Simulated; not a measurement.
# Y on the Co(0001) surface

Y atoms on one face of a Co(0001) slab of four planes, one for every four atoms of the outermost plane. The atoms were relaxed with PBE. Deeper planes are drawn paler.

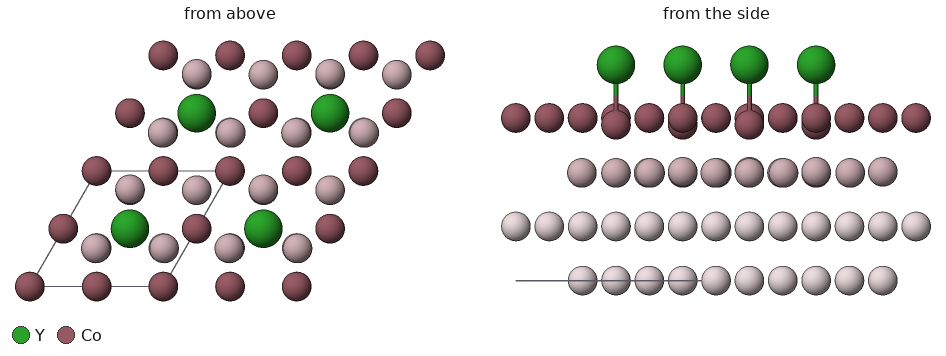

Each Y sits on top of one atom, 2.06 Å above the outermost plane of Co, with Y–Co distances of 2.25 Å. Whether another site would be lower in energy isn't told by this run.

Measured cost: 19 min on 4 threads of Intel Xeon Platinum 8259CL at 2.50GHz (Skylake/Cascade Lake), shared host (relaxation of atoms and DOS, PBE, spin-polarised, YCo16, 17 atoms, k-mesh 7×7×1, cutoff 420 eV).
